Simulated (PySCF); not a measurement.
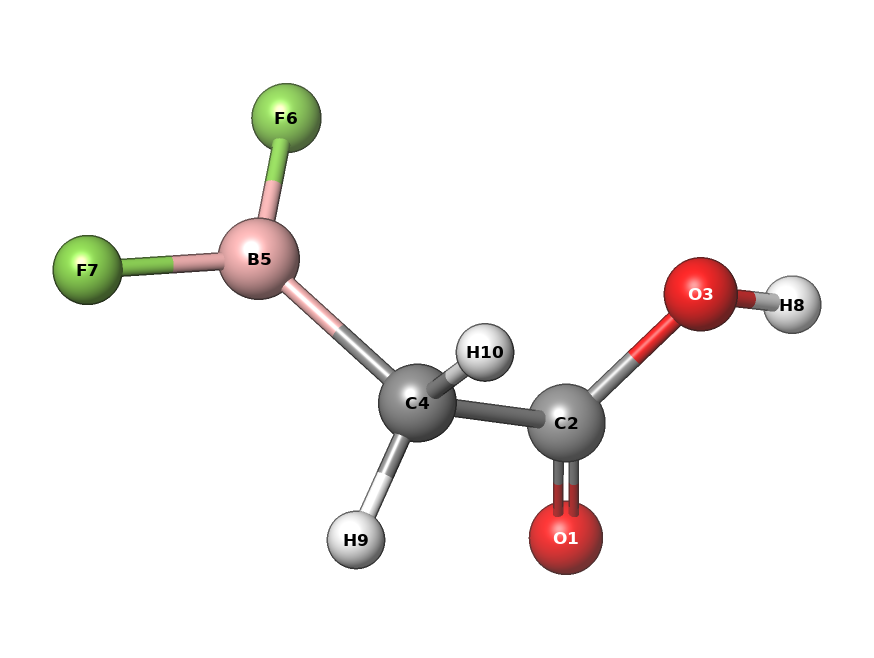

The computed structure is the end point of a GFN2-xTB optimisation. No frequency run is at hand to confirm it as a minimum. Electric field gradients from the ground-state density, B3LYP/pcJ-1 (PySCF 2.14.0), non-relativistic apart from any core potentials.

Give the largest field-gradient component, the quadrupole coupling constant and the asymmetry for 17O at O1 (Q = −25.6 mb), 17O at O3 (Q = −25.6 mb), 11B at B5 (Q = 40.59 mb).

| atom | V_zz (a.u.) | e²qQ/h (MHz) | η |
| --- | --- | --- | --- |
| O1 | −1.592 | 9.58 | 0.19 |
| O3 | 1.633 | −9.82 | 0.42 |
| B5 | 0.340 | 3.24 | 0.61 |

The geometry is semi-empirical. Around B such bond lengths and angles can be off by a tenth of an ångström or more and by several degrees, and values that hang on the shape move with them.

The B3LYP/pcJ-1 indirect spin-spin coupling run behind this (10 atoms in its input) took 29 s (wall time) on one thread (processor not recorded).
